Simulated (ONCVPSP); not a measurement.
**An ONCV potential for iodine, from input to tests**

Aim: build the potential from the settings below, then test how well it stands in for the atom: other configurations, scattering, ghost states and the plane-wave cutoff that it needs.

Method: ONCVPSP 4.0.1.1 (patched build), PBE, scalar-relativistic.

## 1. Starting point

The settings as typed:

* element: iodine (I, Z = 53)
* type: optimised norm-conserving Vanderbilt (ONCV)
* frozen core: [Ar] 3d10
* valence charge: 25
* reference configuration: 4s2 4p6 4d10 5s2 5p3 (charge +2)
* partial waves: 4s+5s: rc 1.40 bohr, ncon 3, nbas 7, qcut 7.1 1/bohr, 2 projectors; 4p+5p: rc 1.05 bohr, ncon 3, nbas 7, qcut 12.4 1/bohr, 2 projectors; 4d: rc 0.85 bohr, ncon 4, nbas 9, qcut 9.4 1/bohr, 1 projector
* local potential: polynomial inside 0.75 bohr (lpopt 5, dvloc0 -1 Ha)
* core correction: polynomial model core, fcfact 0.15

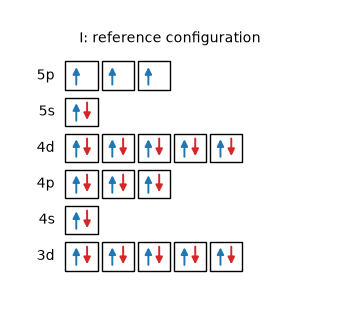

The outer shells as boxes. The arrows follow Hund's rule for the drawing; the calculation itself is spin-unpolarised.

An earlier all-electron run gives the scale for the radii.

All-electron outer shells of the reference configuration (PBE, scalar-relativistic, ld1.x):

| shell | level (eV) | outermost node (bohr) | outermost maximum (bohr) |
| --- | --- | --- | --- |
| 3p | -879.90 | 0.13 | 0.28 |
| 3d | -626.52 | – | 0.23 |
| 4s | -201.00 | 0.37 | 0.68 |
| 4p | -147.95 | 0.37 | 0.72 |
| 4d | -70.59 | 0.35 | 0.78 |
| 5s | -36.00 | 0.88 | 1.68 |
| 5p | -24.48 | 0.96 | 1.92 |

## 2. The generation run

I.dat

```
# ATOM AND REFERENCE CONFIGURATION
# atsym  z   nc   nv     iexc    psfile
  I 53.00    6    5        4      upf
#
#   n    l    f
    1    0    2.00
    2    0    2.00
    2    1    6.00
    3    0    2.00
    3    1    6.00
    3    2   10.00
    4    0    2.00
    4    1    6.00
    4    2   10.00
    5    0    2.00
    5    1    3.00
#
# PSEUDOPOTENTIAL AND OPTIMIZATION
# lmax
    2
#
#   l,   rc,      ep,       ncon, nbas, qcut
    0    1.40    0.00    3    7    7.10
    1    1.05    0.00    3    7   12.40
    2    0.85    0.00    4    9    9.40
#
# LOCAL POTENTIAL
# lloc, lpopt,  rc(5),   dvloc0
    4    5    0.75   -1.00
#
# VANDERBILT-KLEINMAN-BYLANDER PROJECTORs
# l, nproj, debl
    0    2    3.40
    1    2    0.60
    2    1    3.80
#
# MODEL CORE CHARGE
# icmod, fcfact, rcfact
    1    0.15    0.00
#
# LOG DERIVATIVE ANALYSIS
# epsh1, epsh2, depsh
   -9.00    5.00    0.04
#
# OUTPUT GRID
# rlmax, drl
    6.00    0.01
#
# TEST CONFIGURATIONS
# ncnf
    4
# nvcnf
#   n    l    f
    5
    4    0    2.00
    4    1    6.00
    4    2   10.00
    5    0    2.00
    5    1    5.00
#
    5
    4    0    2.00
    4    1    6.00
    4    2   10.00
    5    0    2.00
    5    1    4.00
#
    5
    4    0    2.00
    4    1    6.00
    4    2   10.00
    5    0    2.00
    5    1    2.00
#
    5
    4    0    2.00
    4    1    6.00
    4    2   10.00
    5    0    1.00
    5    1    5.00
#
```

On the command line:

```sh
$ oncvpsp.x < I.dat > I.out
```

Output in I.out (without the consistency checks and plot data):

```text
ONCVPSP  (Optimized Norm-Conservinng Vanderbilt PSeudopotential)
scalar-relativistic version 4.0.1.1, modified

#   n    l    f        energy (Ha)
    1    0    2.00    -1.2129416E+03
    2    0    2.00    -1.8804228E+02
    2    1    6.00    -1.6884806E+02
    3    0    2.00    -3.8554953E+01
    3    1    6.00    -3.2335621E+01
    3    2   10.00    -2.3024030E+01
    4    0    2.00    -7.3865007E+00
    4    1    6.00    -5.4372052E+00
    4    2   10.00    -2.5939857E+00
    5    0    2.00    -1.3231243E+00
    5    1    3.00    -8.9966770E-01

Reference configufation results
  iterations    21
  all-electron total energy (Ha)   -7.11525846D+03

Begin loop to  construct optimized pseudo wave functions
and semi-local pseudopoentials for all angular momenta

Calculating optimized projector #   1

 for l=   0

    Fraction of norm inside rc  0.986867
    Optimizing pswf for qcut=   7.10 a_B^-1,  ecut=  25.22 Ha
    Residual kinetic energy error=  1.99D-05 Ha

    Energy error per electron        Cutoff
         Ha          eV             Ha
         0.01000     0.27211       11.49
         0.00100     0.02721       14.31
         0.00010     0.00272       17.03
         0.00001     0.00027       66.56

Calculating optimized projector #   2

 for l=   0

    Fraction of norm inside rc  0.203285
    Optimizing pswf for qcut=   7.10 a_B^-1,  ecut=  25.22 Ha
    Residual kinetic energy error=  2.70D-04 Ha

    Energy error per electron        Cutoff
         Ha          eV             Ha
         0.01000     0.27211       10.56
         0.00100     0.02721       19.44
         0.00010     0.00272       46.01
         0.00001     0.00027      104.87

Calculating optimized projector #   1

 for l=   1

    Fraction of norm inside rc  0.836447
    Optimizing pswf for qcut=  12.41 a_B^-1,  ecut=  76.97 Ha
    Residual kinetic energy error=  5.19D-06 Ha

    Energy error per electron        Cutoff
         Ha          eV             Ha
         0.01000     0.27211       41.63
         0.00100     0.02721       56.22
         0.00010     0.00272       65.87
         0.00001     0.00027       74.09

Calculating optimized projector #   2

 for l=   1

    Fraction of norm inside rc  0.052450
    Optimizing pswf for qcut=  12.41 a_B^-1,  ecut=  76.97 Ha
    Residual kinetic energy error=  2.67D-06 Ha

    Energy error per electron        Cutoff
         Ha          eV             Ha
         0.01000     0.27211       20.49
         0.00100     0.02721       50.39
         0.00010     0.00272       62.73
         0.00001     0.00027       72.01

Calculating optimized projector #   1

 for l=   2

    Fraction of norm inside rc  0.472240
    Optimizing pswf for qcut=   9.41 a_B^-1,  ecut=  44.31 Ha
    Residual kinetic energy error=  1.04D-02 Ha

    Energy error per electron        Cutoff
         Ha          eV             Ha
         0.01000     0.27211       44.50
         0.00100     0.02721      136.76
         0.00010     0.00272      399.30
         0.00001     0.00027      454.75

Construct Vanderbilt / Kleinmman-Bylander projectors

B matrix Hermiticity error, ll=   0
   1   2    1.6376E-03

  Orthonormal projector coefficients  2.5276E+01  3.6735E+00

B matrix Hermiticity error, ll=   1
   1   2    1.0109E-03

  Orthonormal projector coefficients  2.2553E+01  3.3614E+00

Model core correction analysis
  based on d2Exc/dn_idn_j

d2excae - all-electron derivatives

   -3.725468D-02   -3.432069D-02   -2.762700D-02   -3.137870D-03
   -2.206643D-03
   -3.433970D-02   -3.266163D-02   -2.740599D-02   -3.026450D-03
   -1.928154D-03
   -2.774630D-02   -2.754379D-02   -2.541644D-02   -3.255501D-03
   -1.576285D-03
   -3.700691D-03   -3.904928D-03   -4.690771D-03   -2.393449D-03
   -8.493806D-04
   -2.568462D-03   -2.505626D-03   -2.579189D-03   -1.228699D-03
   -4.979475D-04

d2excps - pseudofunction derivatives with no core correction

   -6.158839D-02   -3.634456D-02   -2.738350D-02   -7.484033D-03
   -3.028065D-03
   -3.636499D-02   -3.560031D-02   -3.009913D-02   -3.222508D-03
   -2.303906D-03
   -2.750284D-02   -3.023693D-02   -2.760728D-02   -3.138774D-03
   -1.859432D-03
   -8.050530D-03   -4.100506D-03   -4.574132D-03   -3.056717D-03
   -9.061281D-04
   -3.389964D-03   -2.881097D-03   -2.862459D-03   -1.285430D-03
   -5.469940D-04

rms 2nd derivative error    5.171238E-03

Polynomial model core charge

d2excps - pseudofunction derivatives with core correction

   -3.268726D-02   -2.961698D-02   -2.430258D-02   -2.962639D-03
   -2.086531D-03
   -2.963580D-02   -3.283276D-02   -2.866206D-02   -2.276163D-03
   -1.895827D-03
   -2.442168D-02   -2.879981D-02   -2.686613D-02   -2.714764D-03
   -1.631895D-03
   -3.525076D-03   -3.154055D-03   -4.149969D-03   -2.339251D-03
   -7.773416D-04
   -2.448108D-03   -2.472948D-03   -2.634818D-03   -1.156603D-03
   -4.926645D-04

rms 2nd derivative error    1.942450E-03

Pseudoatom total energy -297.911788

Diagnostic tests using Vanderbilt-Kleinman-Bylander pseudopotentials
  1 or more projectors used as specified by nproj input data

   l    rcore       rmatch      e in        delta e   norm test  slope test

   0   1.4036982   1.4463175  -7.3865007   0.0000231   1.0003405   1.0002962
   0   1.4036982   1.4463175  -1.3231243   0.0000478   1.0001195   0.9999396

   1   1.0533451   1.0853269  -5.4372052  -0.0000040   1.0002975   1.0003403
   1   1.0533451   1.0853269  -0.8996677   0.0000427   1.0001614   1.0001456

   2   0.8543609   0.8803011  -2.5939857   0.0000362   1.0000131   1.0000716

 Testing for bound ghosts
   n   l    E NL Schr. Eq   E Basis Diag.   E Cutoff

   1   0       -7.386478       -7.386486     97.35
   2   0       -1.323077       -1.314147     97.35

   2   1       -5.437209       -5.437222    201.32
   3   1       -0.899625       -0.682037    201.32

   3   2       -2.593950       -2.584166    470.86

 Testing for highly-localized positive-energy ghosts
       l    <radius>/rc     E Basis Diag.   E Cutoff

       0        0.509908        0.329722     97.35  WARNING - GHOST(+)

Test configuration 0

   n   l     f        eae           eps        diff
   1   0  2.0000-1212.94163381
   2   0  2.0000 -188.04228087
   2   1  6.0000 -168.84806038
   3   0  2.0000  -38.55495309
   3   1  6.0000  -32.33562081
   3   2 10.0000  -23.02402976
   4   0  2.0000   -7.38650069   -7.38647754    2.31D-05
   4   1  6.0000   -5.43720523   -5.43720921   -3.98D-06
   4   2 10.0000   -2.59398567   -2.59394950    3.62D-05
   5   0  2.0000   -1.32312434   -1.32307655    4.78D-05
   5   1  3.0000   -0.89966770   -0.89962502    4.27D-05

    Total energies and differences
      AE_ref= -7.11525846D+03  AE_tst= -7.11525846D+03  dif=  0.00D+00
      PS_ref= -2.97911788D+02  PS_tst= -2.97911788D+02  dif=  5.68D-14
      PSP excitation error= -5.68D-14

Test configuration 1

   n   l     f        eae           eps        diff
   1   0  2.0000-1212.17912322
   2   0  2.0000 -187.28460533
   2   1  6.0000 -168.08982013
   3   0  2.0000  -37.79988861
   3   1  6.0000  -31.58050856
   3   2 10.0000  -22.26885795
   4   0  2.0000   -6.63673599   -6.63686452   -1.29D-04
   4   1  6.0000   -4.68808496   -4.68839068   -3.06D-04
   4   2 10.0000   -1.84770970   -1.84790163   -1.92D-04
   5   0  2.0000   -0.63971309   -0.63971896   -5.87D-06
   5   1  5.0000   -0.26040395   -0.26039185    1.21D-05

    Total energies and differences
      AE_ref= -7.11525846D+03  AE_tst= -7.11639687D+03  dif= -1.14D+00
      PS_ref= -2.97911788D+02  PS_tst= -2.99050472D+02  dif= -1.14D+00
      PSP excitation error=  2.70D-04

Test configuration 2

   n   l     f        eae           eps        diff
   1   0  2.0000-1212.53510118
   2   0  2.0000 -187.63889398
   2   1  6.0000 -168.44431142
   3   0  2.0000  -38.15327342
   3   1  6.0000  -31.93391085
   3   2 10.0000  -22.62227744
   4   0  2.0000   -6.98832530   -6.98832765   -2.35D-06
   4   1  6.0000   -5.03946913   -5.03966257   -1.93D-04
   4   2 10.0000   -2.19812760   -2.19824727   -1.20D-04
   5   0  2.0000   -0.96468162   -0.96466307    1.85D-05
   5   1  4.0000   -0.56407253   -0.56405323    1.93D-05

    Total energies and differences
      AE_ref= -7.11525846D+03  AE_tst= -7.11598780D+03  dif= -7.29D-01
      PS_ref= -2.97911788D+02  PS_tst= -2.98641305D+02  dif= -7.30D-01
      PSP excitation error=  1.72D-04

Test configuration 3

   n   l     f        eae           eps        diff
   1   0  2.0000-1213.39139915
   2   0  2.0000 -188.48727061
   2   1  6.0000 -169.29358926
   3   0  2.0000  -38.99731861
   3   1  6.0000  -32.77803069
   3   2 10.0000  -23.46651357
   4   0  2.0000   -7.82340321   -7.82345153   -4.83D-05
   4   1  6.0000   -5.87338758   -5.87308935    2.98D-04
   4   2 10.0000   -3.02725608   -3.02694338    3.13D-04
   5   0  2.0000   -1.70752607   -1.70744208    8.40D-05
   5   1  2.0000   -1.26029889   -1.26020220    9.67D-05

    Total energies and differences
      AE_ref= -7.11525846D+03  AE_tst= -7.11418064D+03  dif=  1.08D+00
      PS_ref= -2.97911788D+02  PS_tst= -2.96833742D+02  dif=  1.08D+00
      PSP excitation error= -2.31D-04

Test configuration 4

   n   l     f        eae           eps        diff
   1   0  2.0000-1212.58739042
   2   0  2.0000 -187.69053585
   2   1  6.0000 -168.49571052
   3   0  2.0000  -38.20567518
   3   1  6.0000  -31.98627095
   3   2 10.0000  -22.67461437
   4   0  2.0000   -7.03974254   -7.04333464   -3.59D-03
   4   1  6.0000   -5.09041391   -5.09121266   -7.99D-04
   4   2 10.0000   -2.24700566   -2.24707730   -7.16D-05
   5   0  1.0000   -0.99220451   -0.99257702   -3.73D-04
   5   1  5.0000   -0.58580080   -0.58579303    7.77D-06

    Total energies and differences
      AE_ref= -7.11525846D+03  AE_tst= -7.11558430D+03  dif= -3.26D-01
      PS_ref= -2.97911788D+02  PS_tst= -2.98237592D+02  dif= -3.26D-01
      PSP excitation error= -3.44D-05
```

Wall time 4.9 s (1 thread of Neoverse-N1, shared host).

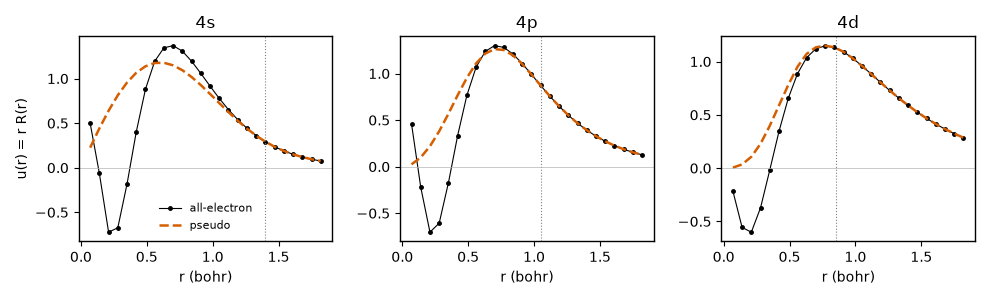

Bound waves of the atom and their pseudo partners (4s, 4p, 4d), with the matching radii dotted. The curves join 26 sampled radii, too few to resolve the innermost nodes.

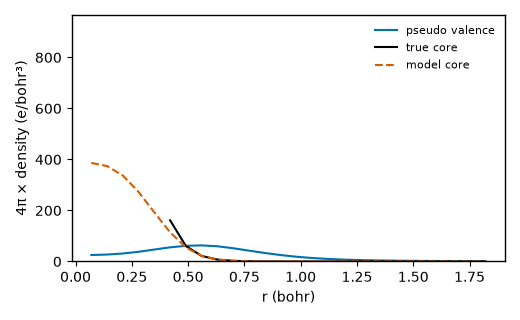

Valence density, true core and model core. The true core is left out near the nucleus, where the program caps it.

## 3. The configuration tests of the same run

Excitation and ionisation energies from 4s2 4p6 4d10 5s2 5p3, with the error of the potential.

```tsv
valence configuration	charge	ΔE all-electron (eV)	error AE − PS (meV)
4s2 4p6 4d10 5s2 5p5	0	-30.978	+7.3
4s2 4p6 4d10 5s2 5p4	+1	-19.846	+4.7
4s2 4p6 4d10 5s2 5p2	+3	29.329	-6.3
4s2 4p6 4d10 5s1 5p5	+1	-8.867	-0.9
```

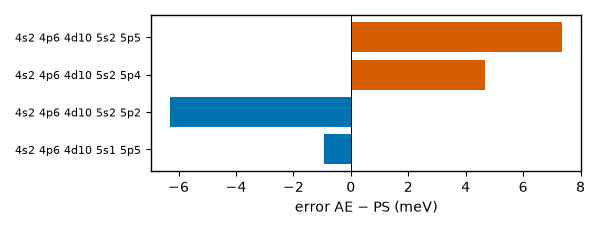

Error of the potential in each test configuration.

## 4. Scattering by logarithmic derivatives

Taken from the files of the generation run. The phase is arctan(r·R′/R) of the radial function R, unwrapped, with energies in Ha. A pole is an energy at which the radial function vanishes at the test radius. The pseudo phase is shifted by a multiple of π to meet the all-electron one at the reference energy. Levels narrower than the energy grid can be missing from the poles. The last column is the largest difference on the grid between −0.5 and +0.5 Ha.

| channel | radius (bohr) | reference (Ha) | poles AE | poles PS | window around the reference with phases within 0.05 rad (Ha) | largest difference near zero (rad) |
| --- | --- | --- | --- | --- | --- | --- |
| s | 1.42 | -1.32 | -7.15 | -7.15, 0.28 | below 0.0 | 2.957 |
| p | 1.07 | -0.90 | -2.94 | -2.94 | the whole range | 0.000 |
| d | 0.86 | -2.59 | none | 4.88 | the whole range | 0.004 |

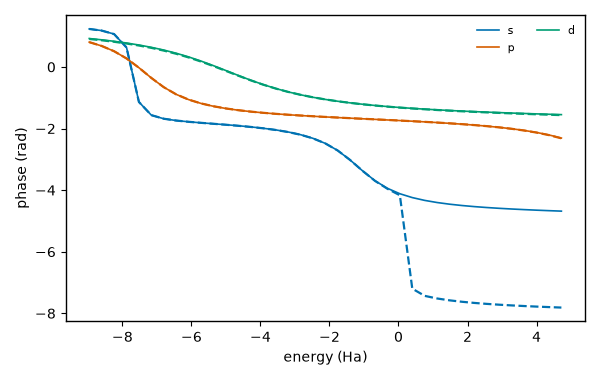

All-electron (solid) and pseudo (dashed) phases against energy.

## 5. Plane-wave cutoff and ghosts

From the same output: the cutoffs (Ha) at which the residual kinetic energy of the hardest occupied pseudo-wave falls to 1 and 0.1 mHa per electron are 137 Ha and 399 Ha.

The program's own ghost test: no bound ghost flagged; GHOST(+) flagged for s at 9.0 eV.

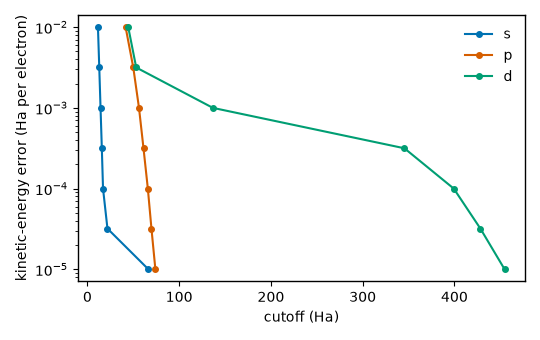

Convergence profile of the first projector's wave in each channel.

## 6. Results

```
                                                quantity                               value
  cutoffs for 1 and 0.1 mHa per electron, occupied waves                   137 Ha and 399 Ha
                                            bound ghosts                          none found
                                          GHOST(+) flags                           s at 9 eV
                            largest test error (AE − PS)  +7.3 meV, for 4s2 4p6 4d10 5s2 5p5
largest phase difference near zero energy, channels read                           2.957 rad
 rms error of d²Exc/dn², without and with the model core                   5.17 and 1.94 mHa
```

**Reading.** The worst unpolarised test, 4s2 4p6 4d10 5s2 5p5, is off by 7.3 meV on 31.0 eV; by total energies transferability rates as good. It counts as very hard, with 137 Ha needed at the looser tolerance. The tighter tolerance needs 399 Ha, and converged work needs a cutoff nearer that. At the looser tolerance the 4d wave is the slowest; 4p needs 56 Ha. The program's ghost test flags no bound state. Of the channels read, s scatters worst near zero energy, by up to 2.96 rad. A step near π is an extra or missing state, not a misfit of shape. The pseudo curves have a pole with no partner nearby in the atom's: s at 0.28 Ha. At positive energy that is a spurious or a displaced resonance. The program also flags highly localised states, GHOST(+) (s). These are tests on the free atom; a crystal test is still owed.
